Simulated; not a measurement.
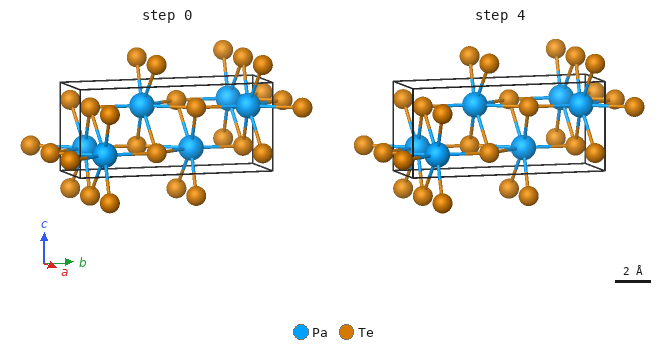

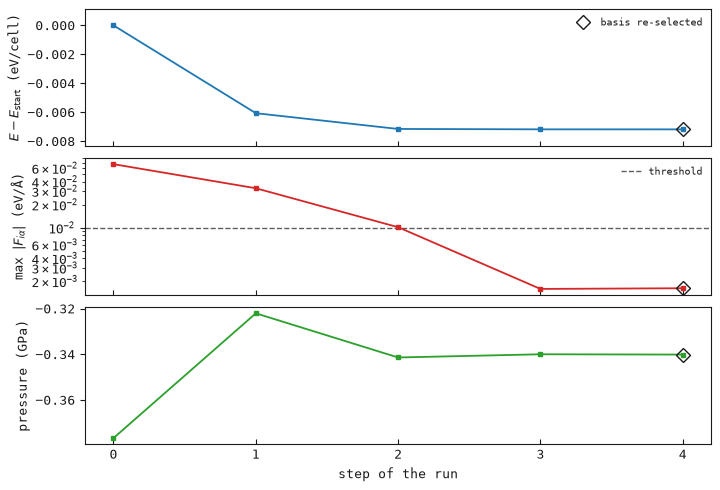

First and last geometry of a relaxation of a crystal of PaTe (built on the CrB type), with the history of the run. Style: ball-and-stick. Shown: the conventional cell (2 times the calculation's cell), slightly off an axis. Lengths and directions refer to the drawn axes.

These are results of DFT PBE+U, scalar-relativistic, plane waves, PAW, not measurements. (plane-wave cutoff 420 eV; k-point mesh 8 × 8 × 6; occupations gaussian; smearing width 0.05 eV; U Pa 2.0 eV; collinear spin; cell relaxed at fixed volume; force threshold 0.01 eV/Å; at most 40 steps)

> What do the curves and the structures tell?

It converged. The largest moves relative to the cell, 0.012 Å, are those of Pa atoms. Largest moves by element: Pa 0.012 Å, Te 0.005 Å. The drawn cell changes at constant volume: a 3.839 → 3.808 Å (−0.8 %), b 11.704 → 11.670 Å (−0.3 %), c 5.160 → 5.217 Å (+1.1 %). Near-neighbour distances that change, for instance: Pa–Te 3.308 → 3.279 Å, Pa–Te 3.228 → 3.241 Å, Pa–Te 3.158 → 3.165 Å. The space group stays Cmcm (No. 63). After 3 accepted moves (4 points after the start) the energy has fallen by 7.2 meV per cell of the calculation. The largest force component goes from 0.067 to 0.0016 eV/Å. The pressure goes from −0.38 to −0.34 GPa. The SCF was repeated once at an unchanged geometry on a basis and grid sized afresh for the cell, which shifted the energy by less than 0.05 meV per cell of the calculation at most. The run took 120 s on 2 threads of Arm Neoverse V2, on a shared host, peak memory 1.2 GiB.
